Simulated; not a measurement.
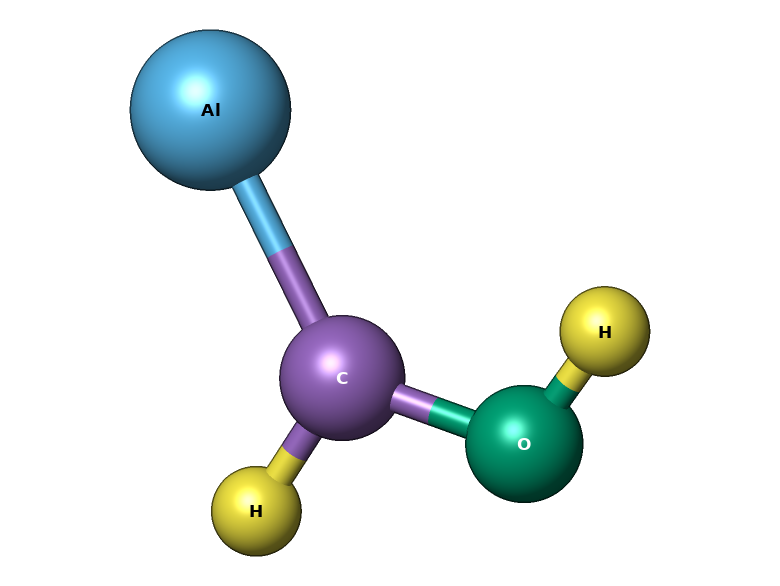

Every bond is drawn as one stick, whatever its order.

State: neutral, doublet. The computed structure is the end point of a PBE0-D4/def2-TZVP optimisation. No frequency run is at hand to confirm it as a minimum.

What does the picture show?

It has 5 atoms: 1 carbon, 2 hydrogen, 1 aluminium and 1 oxygen (CH2AlO). This geometry has Cs symmetry. It is an open-shell species. All atoms lie on one plane. Coordination: 1 C trigonal planar; 1 O bent.

More results for the same structure follow; atom numbers are the same in all pictures, views and colours differ.

**Shape**

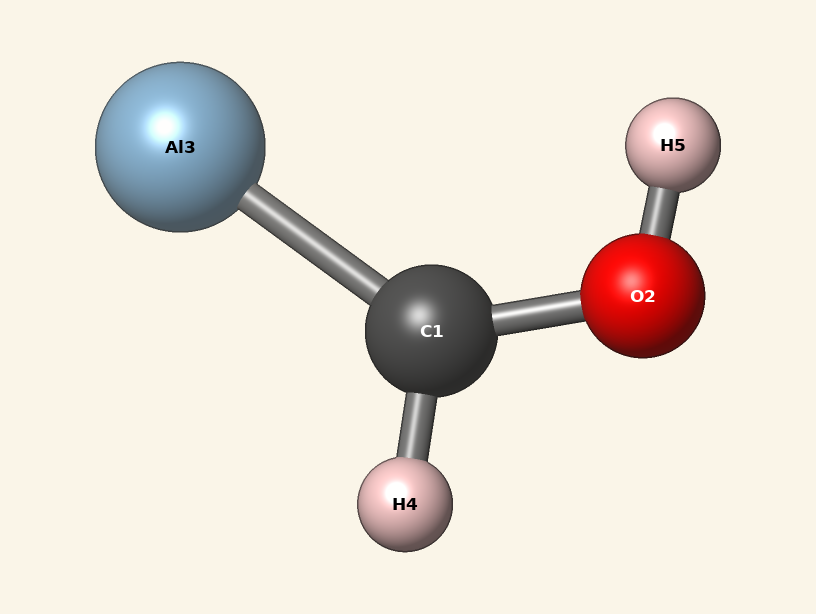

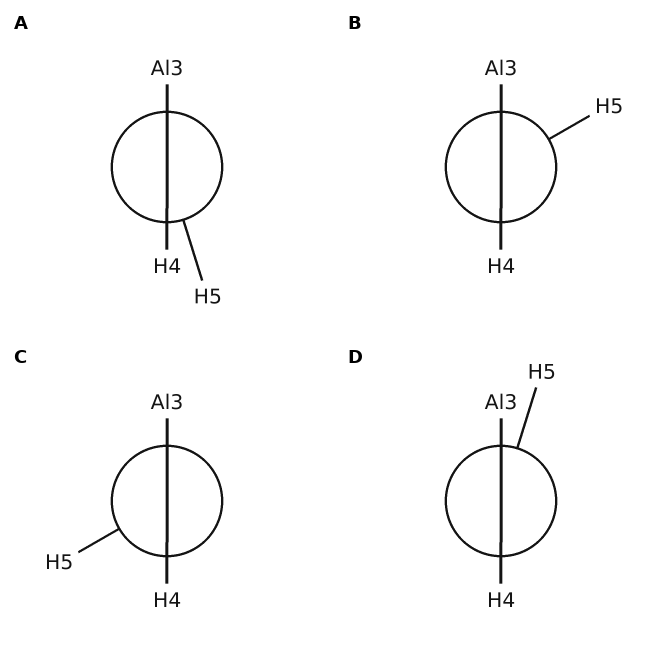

Atoms fade into the background with distance from the viewer. Bonds that would overlap in a projection are set slightly apart. No frequency run is at hand to confirm it as a minimum.

Which Newman projection shows the view along C1–O2, with C1 in front?

Answer. D. The torsion angle Al3–C1–O2–H5 is 0°, synperiplanar (eclipsed).

**Dipole moment**

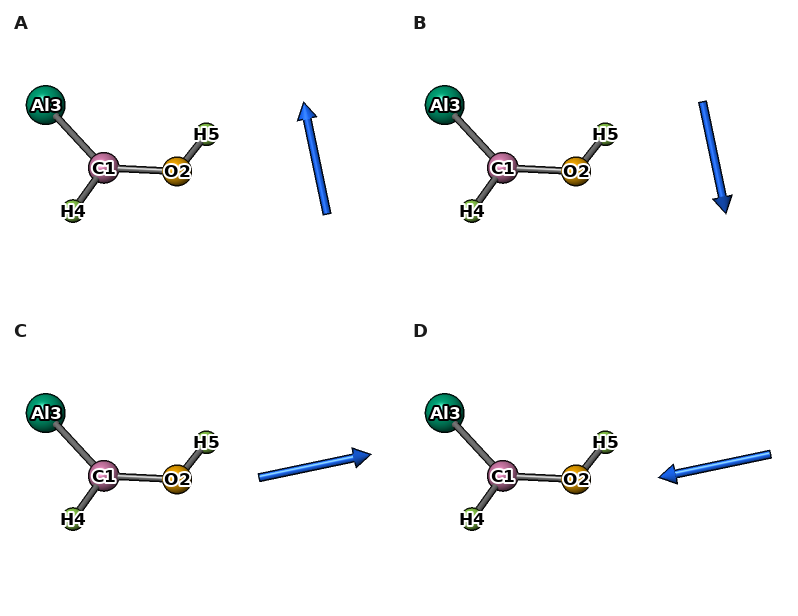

The same molecule four times, each with an arrow. No frequency run is at hand to confirm it as a minimum. Level of theory: UKS PBE0-D4/def2-TZVP.

Which arrow points along the dipole moment, from the negative to the positive end?

Answer. C. The dipole moment is 1.17 D; it points from the side of Al3 to the side of H5 (the outermost atoms at the two ends).

**Electronic properties**

No frequency run is at hand to confirm it as a minimum. Method: UKS PBE0-D4/def2-TZVPP.

Computed properties:

- HOMO energy (Kohn–Sham orbital): −5.49 eV
- ⟨S²⟩ of the determinant: 0.755

**Charges**

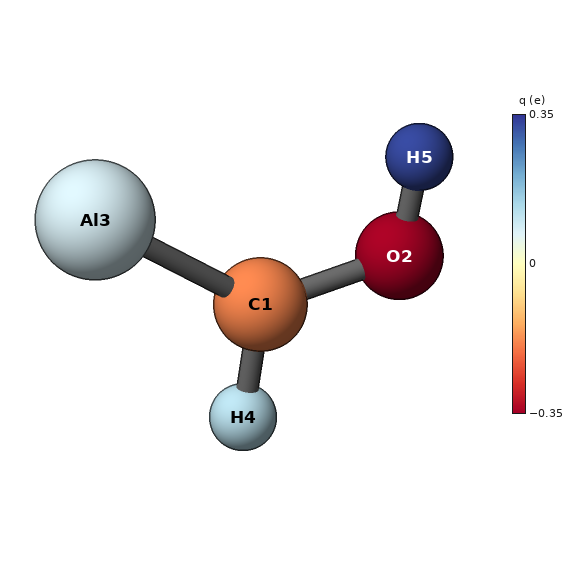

Atoms are coloured by their Mulliken charges. No frequency run is at hand to confirm it as a minimum. Properties computed with UKS PBE0-D4/def2-TZVP.

List the Mulliken charges.

```csv
atom,value (e)
C1,−0.18
O2,−0.34
Al3,0.08
H4,0.12
H5,0.33
```

Mulliken values depend strongly on the basis set and can even reverse the polarity of a bond.

Wall-clock times with 5 atoms in the input: PBE0-D4/def2-TZVPP, 3.5 s; PBE0-D4/def2-TZVP, 17 s. They ran on 2 threads of Arm Neoverse V2. Launch command: `dft run in.yaml --threads 2 --pin off --events-out ev --progress --plain --max-ram 4352MiB`. The times give a sense of scale, and aren't a controlled comparison. The hosts were shared, and the program was a development build.
